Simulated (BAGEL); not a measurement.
# UHF/6-31G(d) (density fitting with qzvpp-jkfit, spherical functions) run of CH5B2O (SMILES [BH]OBC)

Aim: the vertical ionisation energy of CH5B2O at UHF/6-31G* (density fitting with qzvpp-jkfit, spherical functions), from 2 runs. 

The calculation is run with BAGEL 1.2.2.

2 further runs of the same task are left out: 2 set aside as unsound or not needed.

## (1) The structure to begin with

CH5B2O has 9 atoms, charge 0, and is taken as a doublet. SMILES: `[BH]OBC`. The shape is that of a GFN2-xTB optimisation. This is one conformer, not always the lowest.

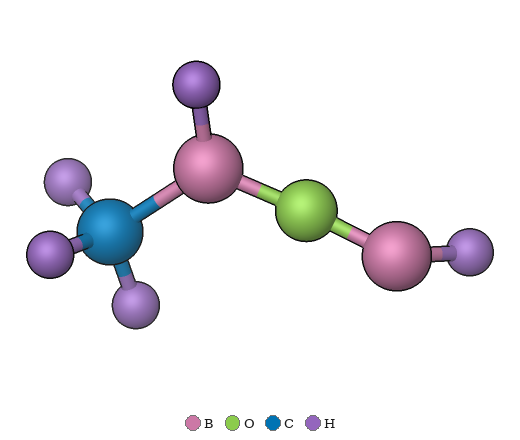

The structure, seen from a chosen angle (boron pink, oxygen green, carbon blue, hydrogen purple).

## (2) A single-point energy at UHF/6-31G(d) (density fitting with qzvpp-jkfit, spherical functions)

The input, job.json:

```json
{ "bagel" : [

{
  "title" : "molecule",
  "basis" : "6-31gs.json",
  "df_basis" : "qzvpp-jkfit",
  "angstrom" : true,
  "geometry" : [
    { "atom" : "B", "xyz" : [    0.361570,    1.310740,   -1.896460 ] },
    { "atom" : "O", "xyz" : [    0.385700,    0.838350,   -0.730760 ] },
    { "atom" : "B", "xyz" : [    0.471340,    0.259520,    0.457080 ] },
    { "atom" : "C", "xyz" : [   -0.368490,   -1.066960,    0.756510 ] },
    { "atom" : "H", "xyz" : [   -0.322560,    2.128050,   -2.369380 ] },
    { "atom" : "H", "xyz" : [    1.192130,    0.737860,    1.259620 ] },
    { "atom" : "H", "xyz" : [    0.288820,   -1.914520,    0.946810 ] },
    { "atom" : "H", "xyz" : [   -1.022780,   -1.338110,   -0.069440 ] },
    { "atom" : "H", "xyz" : [   -0.985730,   -0.954940,    1.646020 ] }
  ]
},
{ "title" : "uhf", "nopen" : 1 },
{ "title" : "print", "file" : "orbitals.molden", "orbitals" : true }

]}
```

The basis set 6-31G* is read from a file made from the Basis Set Exchange's data (not shown).

On the command line:

```
$ BAGEL_NUM_THREADS=1 BAGEL job.json > job.out
```

Log:

```text
* using 1 threads per process

  ===============================================================
  ===============================================================

  *** Geometry ***

  { "atom" : "B", "xyz" : [      0.683268,      2.476940,     -3.583790 ] },
  { "atom" : "O", "xyz" : [      0.728867,      1.584252,     -1.380936 ] },
  { "atom" : "B", "xyz" : [      0.890704,      0.490422,      0.863756 ] },
  { "atom" : "C", "xyz" : [     -0.696345,     -2.016262,      1.429597 ] },
  { "atom" : "H", "xyz" : [     -0.609550,      4.021432,     -4.477479 ] },
  { "atom" : "H", "xyz" : [      2.252799,      1.394353,      2.380337 ] },
  { "atom" : "H", "xyz" : [      0.545791,     -3.617918,      1.789212 ] },
  { "atom" : "H", "xyz" : [     -1.932774,     -2.528661,     -0.131223 ] },
  { "atom" : "H", "xyz" : [     -1.862760,     -1.804575,      3.110527 ] },

  Number of auxiliary basis functions:      392

  Since a DF basis is specified, we compute 2- and 3-index integrals:
    o Being stored without compression. Storage requirement is 0.014 GB

  Number of basis functions:       66
  Number of electrons      :       29

    * METHOD: MOLECULE                             0.12

  *** Open-shell HF ***

  === Nuclear Repulsion ===
    94.5903238622

      * DIIS with orbital gradients will be used.

  === UHF iteration (6-31gs.json) ===
      0       -164.82927064          0.04697911           0.04
      1       -164.96467135          0.03023474           0.04
      2       -165.00202380          0.01879422           0.04
      3       -165.02443197          0.00174268           0.04
      4       -165.02522014          0.00070508           0.04
      5       -165.02535031          0.00023841           0.04
      6       -165.02539068          0.00004860           0.04
      7       -165.02539453          0.00001546           0.04
      8       -165.02539527          0.00000562           0.04
      9       -165.02539541          0.00000257           0.04
     10       -165.02539544          0.00000153           0.04
     11       -165.02539545          0.00000104           0.04
     12       -165.02539546          0.00000060           0.04
     13       -165.02539546          0.00000028           0.04
     14       -165.02539546          0.00000013           0.04
     15       -165.02539546          0.00000006           0.04
     16       -165.02539546          0.00000003           0.04
     17       -165.02539546          0.00000002           0.04
     18       -165.02539546          0.00000001           0.04
     19       -165.02539546          0.00000001           0.04
    * SCF iteration converged.

    * S^2 (UHF) is 0.7534

    * Permanent dipole moment:
           (    0.138416,     0.141445,    -0.317869) a.u.

    * METHOD: UHF                                  0.95

    * METHOD: PRINT                                0.01

  ===============================================================
```

Wall time 1.2 s (1 thread of Arm Neoverse V2, shared host).

## (3) The singlet cation

The input, input.json:

```json
{ "bagel": [

{
  "title": "molecule",
  "basis": "6-31gs.json",
  "df_basis": "qzvpp-jkfit",
  "angstrom": true,
  "geometry": [
    { "atom": "B", "xyz": [    0.361570,    1.310740,   -1.896460 ] },
    { "atom": "O", "xyz": [    0.385700,    0.838350,   -0.730760 ] },
    { "atom": "B", "xyz": [    0.471340,    0.259520,    0.457080 ] },
    { "atom": "C", "xyz": [   -0.368490,   -1.066960,    0.756510 ] },
    { "atom": "H", "xyz": [   -0.322560,    2.128050,   -2.369380 ] },
    { "atom": "H", "xyz": [    1.192130,    0.737860,    1.259620 ] },
    { "atom": "H", "xyz": [    0.288820,   -1.914520,    0.946810 ] },
    { "atom": "H", "xyz": [   -1.022780,   -1.338110,   -0.069440 ] },
    { "atom": "H", "xyz": [   -0.985730,   -0.954940,    1.646020 ] }
  ]
},
{
  "title": "hf",
  "charge": 1
},
{
  "title": "print",
  "file": "orbitals.molden",
  "orbitals": true
}

]}
```

The basis set 6-31G* is read from a file made from the Basis Set Exchange's data (not shown).

On the command line:

```
$ BAGEL_NUM_THREADS=1 BAGEL input.json > input.out
```

Log:

```text
* using 1 threads per process

  ===============================================================
  ===============================================================

  *** Geometry ***

  { "atom" : "B", "xyz" : [      0.683268,      2.476940,     -3.583790 ] },
  { "atom" : "O", "xyz" : [      0.728867,      1.584252,     -1.380936 ] },
  { "atom" : "B", "xyz" : [      0.890704,      0.490422,      0.863756 ] },
  { "atom" : "C", "xyz" : [     -0.696345,     -2.016262,      1.429597 ] },
  { "atom" : "H", "xyz" : [     -0.609550,      4.021432,     -4.477479 ] },
  { "atom" : "H", "xyz" : [      2.252799,      1.394353,      2.380337 ] },
  { "atom" : "H", "xyz" : [      0.545791,     -3.617918,      1.789212 ] },
  { "atom" : "H", "xyz" : [     -1.932774,     -2.528661,     -0.131223 ] },
  { "atom" : "H", "xyz" : [     -1.862760,     -1.804575,      3.110527 ] },

  Number of auxiliary basis functions:      392

  Since a DF basis is specified, we compute 2- and 3-index integrals:
    o Being stored without compression. Storage requirement is 0.014 GB

  Number of basis functions:       66
  Number of electrons      :       29

    * METHOD: MOLECULE                             0.12

  *** RHF ***

  === Nuclear Repulsion ===
    94.5903238622

      * DIIS with orbital gradients will be used.

  === RHF iteration (6-31gs.json) ===
      0       -164.58170488          0.02360305           0.02
      1       -164.70860737          0.01606954           0.02
      2       -164.76639039          0.00244118           0.02
      3       -164.76851790          0.00062504           0.02
      4       -164.76867487          0.00013585           0.02
      5       -164.76868535          0.00003135           0.02
      6       -164.76868608          0.00001071           0.02
      7       -164.76868617          0.00000418           0.02
      8       -164.76868618          0.00000139           0.02
      9       -164.76868618          0.00000040           0.02
     10       -164.76868618          0.00000022           0.02
     11       -164.76868618          0.00000006           0.02
     12       -164.76868618          0.00000002           0.02
     13       -164.76868618          0.00000001           0.02
    * SCF iteration converged.

    * Permanent dipole moment:
           (   -0.420499,    -1.291848,     2.183385) a.u.

    * METHOD: HF                                   0.36

    * METHOD: PRINT                                0.01

  ===============================================================
```

Run time: 0.64 s. Hardware: 1 thread of Arm Neoverse V2, shared host.

## (4) Results

Level: UHF/6-31G* (density fitting with qzvpp-jkfit, spherical functions).

```
                                          quantity          value
                      doublet CH5B2O: total energy  -165.02540 Eh
                     doublet CH5B2O: dipole moment         0.95 D
                              doublet CH5B2O: ⟨S²⟩          0.753
                      singlet cation: total energy  -164.76869 Eh
                       singlet cation: HOMO energy      -17.29 eV
                       singlet cation: LUMO energy       -5.92 eV
                     singlet cation: HOMO–LUMO gap       11.38 eV
vertical ionisation energy (to the singlet cation)       6.985 eV
```

Removing an electron at fixed nuclei costs 6.99 eV (674 kJ/mol). Only the singlet of the ionised species was computed; a triplet could lie lower.
